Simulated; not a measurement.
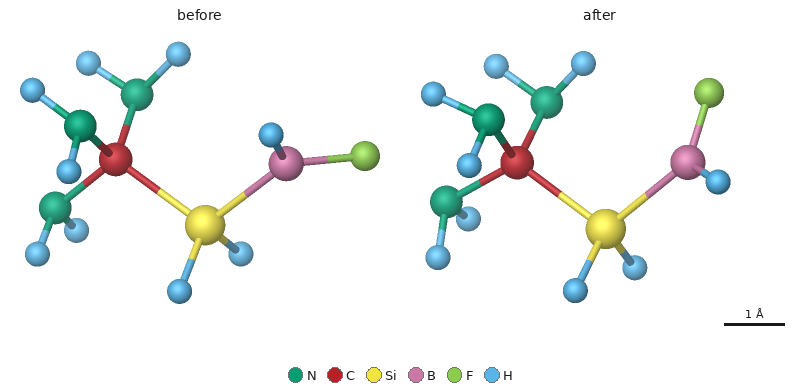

The structure of CH$_{9}$BFN$_{3}$Si before (left) and after (right) a relaxation, at one scale.

Style: ball-and-stick. Shown at a tilt.

The run was meant to prepare an end point of a later path (torsion) calculation, from a guessed geometry; whether the relaxed structure still is that end point isn't judged here.

These are results of an electronic-structure code, RKS PBE0-D4/STO-3G, not measurements.

The input:
```yaml
crystal:
  periodic: [false, false, false]
  atoms:
    - { symbol: "N", position_ang: [-0.2992, -1.514, 0.8645] }
    - { symbol: C, position_ang: [0.4556, -0.4913, 0.1211] }
    - { symbol: "N", position_ang: [1.4343, -1.1909, -0.6933] }
    - { symbol: "N", position_ang: [1.1931, 0.4263, 1.0666] }
    - { symbol: Si, position_ang: [-0.6798, 0.5072, -1.025] }
    - { symbol: B, position_ang: [-1.9593, 1.5521, 0.0372] }
    - { symbol: F, position_ang: [-3.36309, 1.35904, -0.15574] }
    - { symbol: H, position_ang: [0.3279, -2.0553, 1.4161] }
    - { symbol: H, position_ang: [-0.9635, -0.9492, 1.5715] }
    - { symbol: H, position_ang: [2.0073, -0.4979, -1.226] }
    - { symbol: H, position_ang: [0.9734, -1.8351, -1.3275] }
    - { symbol: H, position_ang: [1.7924, -0.134, 1.6835] }
    - { symbol: H, position_ang: [1.6586, 1.1264, 0.5248] }
    - { symbol: H, position_ang: [-1.4311, -0.3871, -1.8867] }
    - { symbol: H, position_ang: [0.1255, 1.4265, -1.8084] }
    - { symbol: H, position_ang: [-1.5797, 2.36507, 0.80379] }
basis:
  gaussian: { orbitals: STO-3G }
hamiltonian:
  xc: pbe0
  dispersion: d4
relax:
  f_tol: 0.015
  max_steps: 40
output:
  orbitals: {}
```

Launched with:
```bash
dft run input.yaml --threads 1 --pin off --max-ram 2048MiB --backend cpu --events-out ev --progress --plain --runs-dir out
```

Q: Summarise the run.

A: The relaxation stopped without meeting its thresholds, so the last structure isn't shown to be converged. It used up its limit of 40 steps. F7 moves most after the best rigid fit: 1.41 Å. Largest moves by element: F 1.41 Å, H 1.11 Å, N 0.22 Å, Si 0.13 Å, C 0.06 Å, B 0.04 Å. Near-neighbour distances that change, for instance: B6–F7 1.430 → 1.313 Å, N1–H9 1.123 → 1.057 Å, C2–N3 1.453 → 1.517 Å, N1–H8 0.995 → 1.058 Å. Bond angles that change, for instance: H12–N4–H13 115.8° → 101.4°, N3–C2–Si5 108.5° → 118.0°, H10–N3–H11 110.6° → 102.5°. Among other motions, groups turn about Si5–B6 by about 75°. After 30 accepted moves (39 points after the start) the energy has fallen by 26.9 kcal/mol. The largest force component goes from 4.7 to 0.11 eV/Å. The line search rejected the trial steps at points 8, 14, 22, 23, 24, 27, 31, 35 and more of the run, counted from 0.

Limits of the set-up: STO-3G is a minimal basis, so the numbers are rough.

The PBE0-D4/STO-3G relaxation behind this (16 atoms in its input) lasted 1.9 min of wall time on one thread of Intel Xeon 6975P-C (Granite Rapids). The host was shared, and the program was a development build.
